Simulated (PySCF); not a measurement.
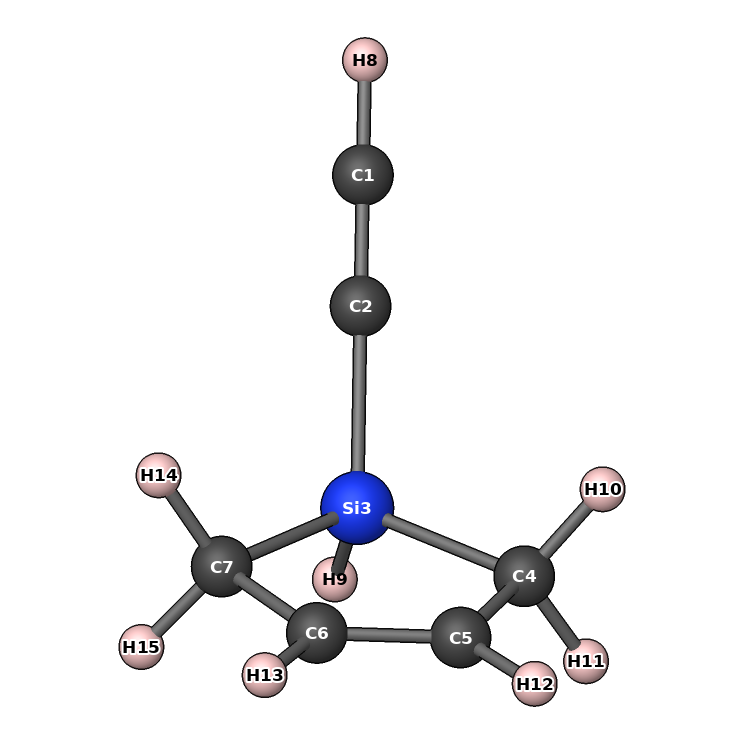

The questions are on isotropic NMR shieldings of the H atoms. The computed structure is the end point of a GFN2-xTB optimisation. No frequency run is at hand to confirm it as a minimum. Method: GIAO PBE0/pcSseg-1 NMR shielding, non-relativistic, gas phase (PySCF 2.14.0).

Q: Which H atom is the most shielded (lowest chemical shift)?

A: H11, H15 (29.88 ppm).

Q: Which H atom is the least shielded (highest chemical shift)?

A: H12, H13 (25.61 ppm).

Q: How wide is the range of H shifts?

A: 4.27 ppm.

Give the isotropic NMR shieldings of the H atoms atom by atom.

```tsv
atom	σ (ppm)
H8	29.75
H9	26.90
H10	29.81
H11	29.88
H12	25.61
H13	25.61
H14	29.81
H15	29.88
```

The geometry is semi-empirical. Around Si such bond lengths and angles can be off by a tenth of an ångström or more and by several degrees, and values that hang on the shape move with them.

Run time: the PBE0/pcSseg-1 NMR shielding run behind this (15 atoms in its input) needed 34 s of wall time on one thread of Arm Neoverse N1, with a peak memory of 0.75 GiB. The host was shared with other jobs, which can slow a run.
